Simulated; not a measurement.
# Simulated STM of Al(100)-(2x1)-Cu surface alloy

Aim: Tersoff-Hamann images and vacuum spectra of Al(100)-(2x1)-Cu surface alloy.

Main program and level: unnamed code; plane-wave DFT, PBE-D3(BJ), built-in PAW, in the first sound run; inputs show where later runs differ.

## Step 1: The starting structure

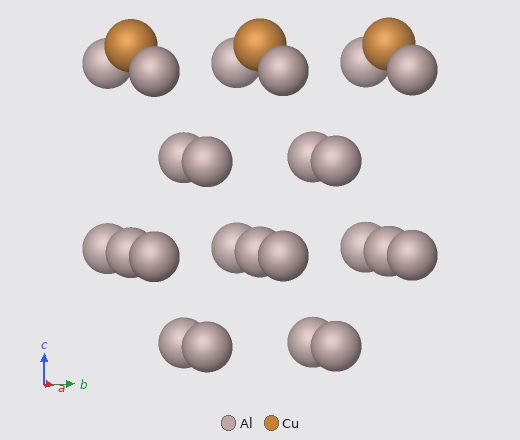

Start, viewed from the side, with the c axis up; aluminium light grey, copper orange. 1×2×1 cells are drawn. Some periodic images of atoms are drawn too.

The cell holds 8 atoms: 7 Al and 1 Cu. Cell: a = 5.728 Å, b = 2.864 Å, c = 23.551 Å, α = 90.0°, β = 90.0°, γ = 90.0°. Vacuum lies along c.

## Step 2: Relaxation

The structure is relaxed first, because levels and dipoles at a surface follow the positions of the outer atoms.

The input, input.yaml:

```yaml
crystal:
  lattice:
    - [5.7275649276, 0.0, 0.0]
    - [0.0, 2.8637824638, 0.0]
    - [0.0, 0.0, 23.551]
  atoms:
    - { symbol: Al, position: [0.25, 0.5, 0.3609188569] }
    - { symbol: Al, position: [0.75, 0.5, 0.3609188569] }
    - { symbol: Al, position: [0.0, 0.0, 0.446902467] }
    - { symbol: Al, position: [0.5, 0.0, 0.446902467] }
    - { symbol: Al, position: [0.25, 0.5, 0.532886077] }
    - { symbol: Al, position: [0.75, 0.5, 0.532886077] }
    - { symbol: Al, position: [0.0, 0.0, 0.6188696871] }
    - { symbol: Cu, position: [0.5, 0.0, 0.6390811431] }
kpoints:
  mp_grid: { grid: [5, 10, 1] }
hamiltonian:
  xc: pbe
  dispersion: d3bj
scf:
  occupations: { method: fermi_dirac, width: 0.1 }
  convergence: { dr2_threshold: 1.0e-08 }
efield:
  axis: 3
  dipole_correction: true
  ramp_position: 0.97
  ramp_width: 0.06
relax:
  f_tol: 0.015
  max_steps: 90
  constraints: [{ sites: [0, 1, 2, 3] }]
output:
  write_potential: true
  write_density: true
  volumetric_format: npy
```

Command:

```sh
> dft run input.yaml --threads 2 --pin off --max-ram 3072MiB --backend cpu --events-out ev --progress --plain --runs-dir out
```

Numbers of over 12 decimals in the logs are rounded to 6 here.

The program printed:

```text
Engine: dft, aarch64-unknown-linux-gnu
Pseudopotentials: kind: paw
Pseudopotential: Al, paw, valence charge 3, recommended cutoff 420 eV (normal), Al.paw
Pseudopotential: Cu, paw, valence charge 19, recommended cutoff 420 eV (normal), Cu.paw
Functional definition: PBE
  parameter kappa = 0.804
  parameter beta = 0.066725
  exchange = pbe_x(kappa = kappa, mu = beta*pi^2/3)
  correlation = pbe_c(beta = beta)
Crystal: 8 atoms, lattice volume = 386.295 Å³
Basis set: ecut = 420 eV, 7573 PW (Γ), exchange–correlation on 80×40×320 points (8 copies of the dense FFT grid, shifted against one another)
Bands: 28, of which v1, the nominal top of the filled ones, is band 20 counted from 1 (19 counted from 0)
Symmetry: 4 space group operations
Space group: Pmm2 (ITA 25), of the structure as read, at distance tolerance 7.3e-5 Å
k-points: 18 of 50
Non-local potential: Al, projectors of the file, l = 0: 2, l = 1: 2, l = 2: 1
Non-local potential: Cu, projectors of the file, l = 0: 3, l = 1: 2, l = 2: 3, l = 3: 1
PAW form: soft (Blöchl's): semilocal exchange-correlation on the pseudo side does not see the compensation charge
PAW one-centre angular grid: Al, 110 points (default); XC on 64 Gauss nodes
PAW one-centre angular grid: Cu, 590 points (default); XC on 64 Gauss nodes
Initial density: superposition of atomic densities (neutral atoms: chi_scale 0, normalization atom), corrected by the library's trained network
Initial wavefunctions: pseudopotential atomic-orbital guess
Functional: x = pbe(κ = 0.804, μ = 0.219515), c = pbe(β = 0.066725)
SCF iter   1: F=—  HF=-10386.885490 eV  |F-HF|=—  |Δ(HF+E_count)|=         —  Δρ=1.80e-3  dr2=1.01e-1  ethr=1.77e-3  p=-0.039 e·Å  D=-1.81e-2 V/Å  ΔV_dip=0.43 eV  dr2_dipole=4.94e-2  V_vac-E_F(+/−)=4.45/4.03 eV  ⟨swp⟩=9.5  Hψ=3053  notcnv=0
efield: sawtooth ramp at fractional position 0.9700 (set: `efield.ramp_position`, or a place that a band, a saddle search or an elastic batch's reference lends), width 0.0600; the density the first Hamiltonian is built on has a dipole p = -0.039 e·Å; the dipole correction subtracts the counter field D = -1.81e-2 V/Å, which shifts the + side's vacuum level by +0.43 eV against the − side's; the planar-averaged density in the ramp window peaks in size at 1.8e-5 e/Å³
preconditioner: auto → LDOS  [metal: Δε(μ)=0.016 eV  Ē_g=5.441 eV  σ=0.100 eV  W_gap=0.04  n_scr=36 (ndim 8)  ℏωp=10.7 eV  f_vac=0.542  D(μ)=3.52/eV (n_scr^D=18)  β→1.0]
SCF iter   2: F=—  HF=-10386.883245 eV  |F-HF|=—  |Δ(HF+E_count)|=   2.24e-3  Δρ=9.19e-4  dr2=3.17e-3  ethr=2.52e-4  p=-0.016 e·Å  D=-7.46e-3 V/Å  ΔV_dip=0.18 eV  dr2_dipole=6.09e-4  V_vac-E_F(+/−)=4.49/4.31 eV  ⟨swp⟩=1.5  Hψ=675  notcnv=0  defer=1
SCF iter   3: F=—  HF=-10386.884466 eV  |F-HF|=—  |Δ(HF+E_count)|=   1.22e-3  Δρ=1.49e-3  dr2=5.62e-3  ethr=7.94e-6  p=-0.019 e·Å  D=-8.78e-3 V/Å  ΔV_dip=0.21 eV  dr2_dipole=1.56e-4  V_vac-E_F(+/−)=4.49/4.29 eV  ⟨swp⟩=2.7  Hψ=1000  notcnv=0  defer=1
SCF iter   4: F=—  HF=-10386.883609 eV  |F-HF|=—  |Δ(HF+E_count)|=   8.57e-4  Δρ=3.59e-4  dr2=3.27e-4  ethr=7.94e-6  p=-0.020 e·Å  D=-9.24e-3 V/Å  ΔV_dip=0.22 eV  dr2_dipole=3.67e-5  V_vac-E_F(+/−)=4.51/4.29 eV  ⟨swp⟩=2.0  Hψ=841  notcnv=0  defer=1
SCF iter   5: F=—  HF=-10386.883570 eV  |F-HF|=—  |Δ(HF+E_count)|=   3.92e-5  Δρ=2.76e-5  dr2=5.00e-6  ethr=8.18e-7  p=-0.019 e·Å  D=-8.92e-3 V/Å  ΔV_dip=0.21 eV  dr2_dipole=9.49e-8  V_vac-E_F(+/−)=4.51/4.30 eV  ⟨swp⟩=2.4  Hψ=811  notcnv=0  defer=1
SCF iter   6: F=—  HF=-10386.883859 eV  |F-HF|=—  |Δ(HF+E_count)|=   2.89e-4  Δρ=5.49e-6  dr2=1.65e-7  ethr=1.25e-8  p=-0.019 e·Å  D=-9.01e-3 V/Å  ΔV_dip=0.21 eV  dr2_dipole=6.19e-9  V_vac-E_F(+/−)=4.51/4.29 eV  ⟨swp⟩=2.6  Hψ=921  notcnv=0  defer=1
SCF iter   7: F=—  HF=-10386.883860 eV  |F-HF|=—  |Δ(HF+E_count)|=   6.12e-7  Δρ=4.85e-6  dr2=9.29e-8  ethr=4.12e-10  p=-0.019 e·Å  D=-9.02e-3 V/Å  ΔV_dip=0.21 eV  dr2_dipole=1.38e-8  V_vac-E_F(+/−)=4.51/4.29 eV  ⟨swp⟩=2.5  Hψ=952  notcnv=0  defer=1
SCF iter   8: F=—  HF=-10386.883860 eV  |F-HF|=—  |Δ(HF+E_count)|=   1.60e-8  Δρ=3.11e-6  dr2=2.59e-8  ethr=2.32e-10  p=-0.019 e·Å  D=-9.03e-3 V/Å  ΔV_dip=0.21 eV  dr2_dipole=1.29e-9  V_vac-E_F(+/−)=4.51/4.29 eV  ⟨swp⟩=1.1  Hψ=504  notcnv=0  defer=1
SCF iter   9: F=-10386.883860 eV  HF=-10386.883860 eV  |F-HF|=3.76e-9  |Δ(HF+E_count)|=  1.36e-10  Δρ=4.95e-7  dr2=6.67e-10  ethr=2.50e-11  p=-0.019 e·Å  D=-9.03e-3 V/Å  ΔV_dip=0.21 eV  dr2_dipole=1.19e-11  V_vac-E_F(+/−)=4.51/4.29 eV  ⟨swp⟩=9.4  Hψ=3295  notcnv=0
SCF 1 converged in 9 iterations: F = -10386.883860 eV  dr2 = 6.67e-10
  greatest PAW one-centre occupation: 1.000 electrons in one spin orbital (limit 2), on the Cu atom at site 7 (counted from 0), in its partial waves of l = 0
relax step   1: F+E_penalty+E_count = -10386.88385982 eV  Δ(F+E_penalty+E_count) = +0.000e0 eV  max|allowed force component| = 1.085e0 eV/Å  Δτ_max = 0.0000 Å  (9 SCF iters, accepted)
Initial density: handed on by an earlier stage of this run
Initial wavefunctions: those handed on with the density
iter 1 solved again at ethr=9.01e-4 eV; its pass at ethr=3.10e-3 eV (dr2=3.60e-1 eV) is discarded
SCF iter   1: F=—  HF=-10387.238202 eV  |F-HF|=—  |Δ(HF+E_count)|=         —  Δρ=1.14e-2  dr2=3.50e-1  ethr=9.01e-4  p=-0.019 e·Å  D=-9.03e-3 V/Å  ΔV_dip=0.21 eV  dr2_dipole=8.99e-3  V_vac-E_F(+/−)=4.50/4.29 eV  ⟨swp⟩=1.1  Hψ=2295  notcnv=0  defer=1
efield: sawtooth ramp at fractional position 0.9700 (set: `efield.ramp_position`, or a place that a band, a saddle search or an elastic batch's reference lends), width 0.0600; the density the first Hamiltonian is built on has a dipole p = -0.019 e·Å; the dipole correction subtracts the counter field D = -9.03e-3 V/Å, which shifts the + side's vacuum level by +0.21 eV against the − side's; the planar-averaged density in the ramp window peaks in size at 2.5e-6 e/Å³
preconditioner: auto → LDOS  [metal: Δε(μ)=0.069 eV  Ē_g=5.461 eV  σ=0.100 eV  W_gap=0.17  n_scr=36 (ndim 8)  ℏωp=10.7 eV  f_vac=0.543  D(μ)=3.63/eV (n_scr^D=18)  β→1.0]
SCF iter   2: F=—  HF=-10387.256471 eV  |F-HF|=—  |Δ(HF+E_count)|=   1.83e-2  Δρ=1.25e-2  dr2=3.70e-1  ethr=8.75e-4  p=-0.030 e·Å  D=-1.42e-2 V/Å  ΔV_dip=0.34 eV  dr2_dipole=2.20e-2  V_vac-E_F(+/−)=4.63/4.29 eV  ⟨swp⟩=2.4  Hψ=1035  notcnv=0  defer=1
SCF iter   3: F=—  HF=-10387.179077 eV  |F-HF|=—  |Δ(HF+E_count)|=   7.74e-2  Δρ=9.00e-4  dr2=1.50e-2  ethr=8.75e-4  p=-0.019 e·Å  D=-8.93e-3 V/Å  ΔV_dip=0.21 eV  dr2_dipole=4.10e-3  V_vac-E_F(+/−)=4.51/4.30 eV  ⟨swp⟩=2.0  Hψ=952  notcnv=0  defer=2
[...]
SCF iter   9: F=-10387.429162 eV  HF=-10387.429162 eV  |F-HF|=1.05e-8  |Δ(HF+E_count)|=   2.02e-7  Δρ=6.93e-7  dr2=1.53e-9  ethr=2.50e-11  p=-0.011 e·Å  D=-5.18e-3 V/Å  ΔV_dip=0.12 eV  dr2_dipole=1.65e-11  V_vac-E_F(+/−)=4.44/4.32 eV  ⟨swp⟩=9.6  Hψ=3390  notcnv=0
SCF 3 converged in 9 iterations: F = -10387.429162 eV  dr2 = 1.53e-9
relax step   3: F+E_penalty+E_count = -10387.42916169 eV  Δ(F+E_penalty+E_count) = -2.487e-1 eV  max|allowed force component| = 1.004e0 eV/Å  Δτ_max = 0.1932 Å  (9 SCF iters, accepted)
[...]
relax step   4: F+E_penalty+E_count = -10387.60217191 eV  Δ(F+E_penalty+E_count) = -1.730e-1 eV  max|allowed force component| = 6.497e-1 eV/Å  Δτ_max = 0.1950 Å  (9 SCF iters, accepted)
[...]
relax step   5: F+E_penalty+E_count = -10387.69793408 eV  Δ(F+E_penalty+E_count) = -9.576e-2 eV  max|allowed force component| = 4.041e-1 eV/Å  Δτ_max = 0.2000 Å  (9 SCF iters, accepted)
[...]
relax step   6: F+E_penalty+E_count = -10387.73359160 eV  Δ(F+E_penalty+E_count) = -3.566e-2 eV  max|allowed force component| = 8.664e-2 eV/Å  Δτ_max = 0.1872 Å  (10 SCF iters, accepted)
SCF iter   1: F=—  HF=-10387.734934 eV  |F-HF|=—  |Δ(HF+E_count)|=         —  Δρ=6.77e-4  dr2=1.20e-3  ethr=7.43e-5  p=-0.003 e·Å  D=-1.55e-3 V/Å  ΔV_dip=0.04 eV  dr2_dipole=4.56e-6  V_vac-E_F(+/−)=4.40/4.36 eV  ⟨swp⟩=2.1  Hψ=1157  notcnv=0  defer=4
efield: sawtooth ramp at fractional position 0.9700 (set: `efield.ramp_position`, or a place that a band, a saddle search or an elastic batch's reference lends), width 0.0600; the density the first Hamiltonian is built on has a dipole p = -0.003 e·Å; the dipole correction subtracts the counter field D = -1.55e-3 V/Å, which shifts the + side's vacuum level by +0.04 eV against the − side's; the planar-averaged density in the ramp window peaks in size at 2.2e-6 e/Å³
preconditioner: auto → LDOS  [metal: Δε(μ)=0.028 eV  Ē_g=5.966 eV  σ=0.100 eV  W_gap=0.07  n_scr=36 (ndim 8)  ℏωp=10.7 eV  f_vac=0.555  D(μ)=3.73/eV (n_scr^D=18)  β→1.0]
SCF iter   2: F=—  HF=-10387.735063 eV  |F-HF|=—  |Δ(HF+E_count)|=   1.29e-4  Δρ=1.07e-3  dr2=2.64e-3  ethr=3.00e-6  p=-0.003 e·Å  D=-1.41e-3 V/Å  ΔV_dip=0.03 eV  dr2_dipole=2.11e-5  V_vac-E_F(+/−)=4.39/4.36 eV  ⟨swp⟩=2.2  Hψ=1045  notcnv=0  defer=4
SCF iter   3: F=—  HF=-10387.734717 eV  |F-HF|=—  |Δ(HF+E_count)|=   3.46e-4  Δρ=5.72e-4  dr2=8.00e-4  ethr=3.00e-6  p=-0.004 e·Å  D=-1.66e-3 V/Å  ΔV_dip=0.04 eV  dr2_dipole=1.43e-5  V_vac-E_F(+/−)=4.40/4.36 eV  ⟨swp⟩=2.0  Hψ=881  notcnv=0  defer=4
SCF iter   4: F=—  HF=-10387.734580 eV  |F-HF|=—  |Δ(HF+E_count)|=   1.37e-4  Δρ=1.58e-4  dr2=5.98e-5  ethr=2.00e-6  p=-0.004 e·Å  D=-1.66e-3 V/Å  ΔV_dip=0.04 eV  dr2_dipole=6.18e-7  V_vac-E_F(+/−)=4.40/4.36 eV  ⟨swp⟩=2.2  Hψ=662  notcnv=0  defer=4
SCF iter   5: F=—  HF=-10387.734804 eV  |F-HF|=—  |Δ(HF+E_count)|=   2.24e-4  Δρ=4.38e-5  dr2=4.58e-6  ethr=1.49e-7  p=-0.004 e·Å  D=-1.64e-3 V/Å  ΔV_dip=0.04 eV  dr2_dipole=4.73e-8  V_vac-E_F(+/−)=4.40/4.36 eV  ⟨swp⟩=2.3  Hψ=825  notcnv=0  defer=4
SCF iter   6: F=—  HF=-10387.734775 eV  |F-HF|=—  |Δ(HF+E_count)|=   2.85e-5  Δρ=1.23e-5  dr2=3.67e-7  ethr=1.14e-8  p=-0.003 e·Å  D=-1.63e-3 V/Å  ΔV_dip=0.04 eV  dr2_dipole=3.41e-9  V_vac-E_F(+/−)=4.40/4.36 eV  ⟨swp⟩=2.2  Hψ=881  notcnv=0  defer=4
SCF iter   7: F=—  HF=-10387.734776 eV  |F-HF|=—  |Δ(HF+E_count)|=   1.01e-7  Δρ=2.55e-6  dr2=2.25e-8  ethr=9.17e-10  p=-0.003 e·Å  D=-1.63e-3 V/Å  ΔV_dip=0.04 eV  dr2_dipole=8.86e-10  V_vac-E_F(+/−)=4.40/4.36 eV  ⟨swp⟩=2.3  Hψ=730  notcnv=0  defer=4
SCF iter   8: F=-10387.734776 eV  HF=-10387.734776 eV  |F-HF|=7.09e-9  |Δ(HF+E_count)|=   5.79e-9  Δρ=9.11e-7  dr2=2.52e-9  ethr=2.50e-11  p=-0.003 e·Å  D=-1.63e-3 V/Å  ΔV_dip=0.04 eV  dr2_dipole=1.34e-11  V_vac-E_F(+/−)=4.40/4.36 eV  ⟨swp⟩=9.2  Hψ=3181  notcnv=0
SCF 7 converged in 8 iterations: F = -10387.734776 eV  dr2 = 2.52e-9
relax step   7: F+E_penalty+E_count = -10387.73477559 eV  Δ(F+E_penalty+E_count) = -1.184e-3 eV  max|allowed force component| = 8.578e-3 eV/Å  Δτ_max = 0.0124 Å  (8 SCF iters, accepted)
NSCF: frozen V_eff on 18 k-points
the band table was solved once a step of the walk had ended and its energy, with any forces and stress, was formed, with the checks that follow a solve (3136 applications of the Hamiltonian). They found nothing against the state; the energy, forces and stress were not computed again (output.eigenvalues in the input reference)
WARN: The output density's exchange-correlation potential varies sharply where the density is thin. Do not read a vacuum level from v_tot or v_xc, or from such a field of the output density. On a cell that repeats whose density bears no net charge and no dipole along the vacuum's axis use v_es (v_loc + v_h of the components); under efield.dipole_correction with no amplitude use v_es + v_field, which holds any externa [...]
SCF converged after 8 iterations
Free energy (F): -10387.734776 eV
Harris-Foulkes:  -10387.734776 eV  (|F-HF|=7.09e-9)
Internal energy: -10387.615086 eV  (E = F + TS)
E sigma→0 (E₀):  -10387.674931 eV
Entropy (-TS):   -0.119690 eV (-14.961 meV/atom)
Fermi energy:    0.033421 eV
Dipole field:    D = -0.001628 V/Å  (p = -0.003475 e·Å, saw-weighted, corrected)
Work function:   Φ+ = 4.3990 eV   Φ− = 4.3606 eV
Levels:          The Fermi level and band energies are counted from a zero that moves with the ramp; work functions are not
--- Per-component energies (eV) ---
  E_band       = -768.591475
  E_kinetic    = 449.843439
  E_local      = -23369.468849  (includes V_loc(G=0)·N_el)
  E_nonlocal   = 464.415972
  E_hartree    = 11238.412287
  E_xc         = -361.483442
  E_vxc        = -309.837383  (∫ρ·V_xc dr)
  E_paw        = -4935.548826  (= ΣΔE_a)
  E_vpaw       = -480.425184  (= ΣTr[D̂ρ^β])
  E_aug_tail   = 0.000260  (compensation charges beyond the density's cutoff)
  E_efield     = 0.000003  (sawtooth field / dipole correction)
  E_vefield    = 0.049616  (∫n·V_field dr)
  E_ewald      = 6128.207134
  E_disp       = -1.993063  (pairwise vdW)
  E_smearing   = -0.119690  (= −TS)
  E_closure    = 0.000000  (closes the sum)
  Σ components = -10387.734776   (vs F -10387.734776, Δ=0.00e0)
--- Forces (eV/Å), atoms counted from 1 ---
  atom   1  Al    -0.00570378     0.00000000    -0.13187516
  atom   2  Al     0.00570378     0.00000000    -0.13187516
  atom   3  Al     0.00000000     0.00000000     0.07186906
  atom   4  Al     0.00000000     0.00000000     0.19636212
  atom   5  Al    -0.00857764     0.00000000    -0.00374380
  atom   6  Al     0.00857764     0.00000000    -0.00374380
  atom   7  Al     0.00000000     0.00000000     0.00105532
  atom   8  Cu     0.00000000     0.00000000     0.00193781
  max |Σ_I F_I| component: 1.36e-5 eV/Å
--- Band table (eV; the first three rows and the last of 18) ---
  k-point 0: bands = [... 16 lower, -2.7884, -2.3073, -1.7858, -1.3076, 0.6123, 1.0499, 1.8035, 3.3294, ... 4 higher]
  k-point 1: bands = [... 16 lower, -2.7706, -2.0780, -1.6454, -1.1458, 0.7781, 1.2281, 1.9588, 3.3845, ... 4 higher]
  k-point 2: bands = [... 16 lower, -2.6583, -1.5068, -1.2139, -0.6587, 0.6743, 1.2731, 1.7436, 2.2002, ... 4 higher]
  k-point 17: bands = [... 16 lower, -2.1641, -1.6525, -1.3732, -0.6220, -0.2134, 1.0000, 1.3067, 2.0831, ... 4 higher]
--- Relaxed structure (7 steps of the walk, 7 accepted, 0 SCFs on fresh bases) ---
  F+E_penalty+E_count = -10387.73477559 eV   max|allowed force component| = 8.578e-3 eV/Å
  atoms:
    - { symbol: Al, position: [0.25, 0.5, 0.360919] }
    - { symbol: Al, position: [0.75, 0.5, 0.360919] }
    - { symbol: Al, position: [0.0, 0.0, 0.446902467] }
    - { symbol: Al, position: [0.5, 0.0, 0.446902467] }
    - { symbol: Al, position: [0.244185, 0.5, 0.535423] }
    - { symbol: Al, position: [0.755815, 0.5, 0.535423] }
    - { symbol: Al, position: [0.0, 0.0, 0.621642] }
    - { symbol: Cu, position: [0.5, 0.0, 0.598404] }
```

It took 2.1 min on 2 threads of Arm Neoverse N1, shared host; peak memory 0.57 GiB; 4 min of CPU time.

Relaxation path:

```
step  energy less that of the first step (eV)  largest force component (eV/Å)
   1                                   0.0000                          1.0846
   2                                  -0.2967                          1.1333
   3                                  -0.5453                          1.0040
   4                                  -0.7183                          0.6497
   5                                  -0.8141                          0.4041
   6                                  -0.8497                          0.0866
   7                                  -0.8509                          0.0086
```

The run keeps the 4 symmetry operations that it works with, so distortions that break them were not tested.

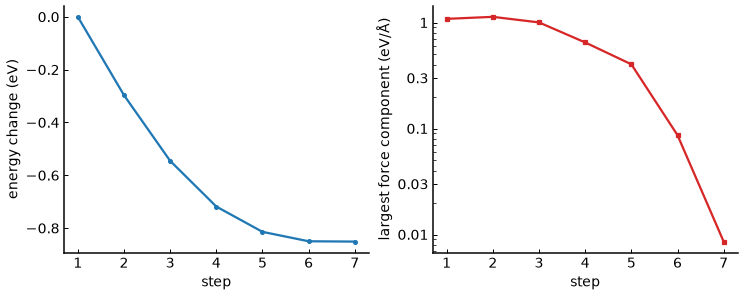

Energy and largest force along the relaxation.

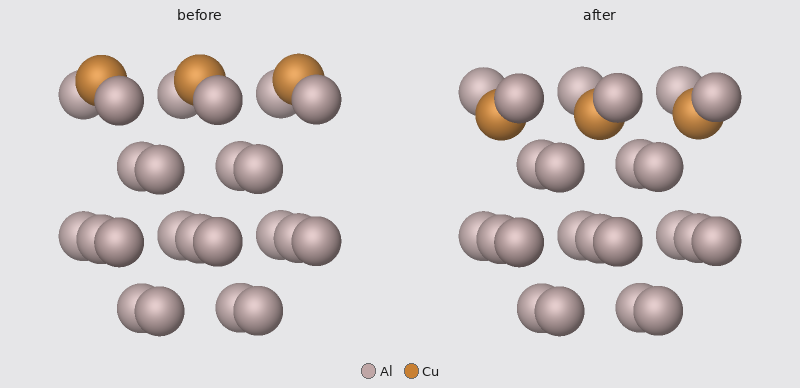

Before and after, at one scale.

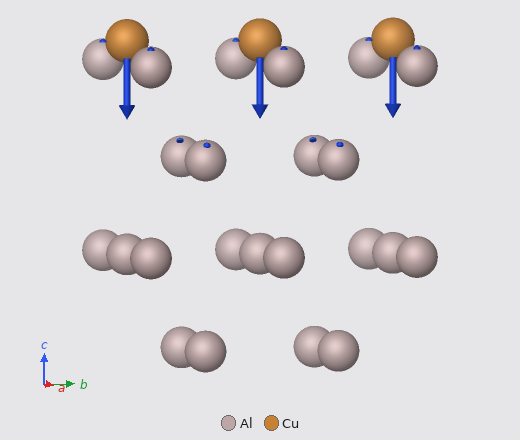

Displacements in the relaxation, exaggerated; the longest in the cell stands for 0.96 Å. 1×2×1 cells are drawn. Some periodic images of atoms are drawn too.

The atoms that moved most (Å):

```
atom      dx     dy      dz  length
 Cu8   0.000  0.000  -0.958   0.958
 Al6   0.033  0.000   0.060   0.068
 Al5  -0.033  0.000   0.060   0.068
 Al7   0.000  0.000   0.065   0.065
```

Numbers from this step:

| Item | Value |
| --- | --- |
| energy at zero smearing | -10387.6749 eV |
| work function, upper face | 4.399 eV |
| work function, lower face | 4.361 eV |
| dipole along the normal | -0.003475 e·Å |
| step between the vacuum levels | 0.03834 eV |

The relaxation took 7 steps and lowered the energy by 0.85 eV; the largest force on the free atoms ends at 0.0086 eV/Å.

The work function of the upper face is 4.40 eV.

(Continued in part 2 of 3.)

[Logs are printed without paths, hosts, clocks, repeated set-up lines and the standing remarks that a program may print on its own settings, such as how far it seeks lower states.]

[Hosts, paths, dates, database ids (printed as entryN), source tags and the programs' standing remarks are cut or masked in the printed files.]
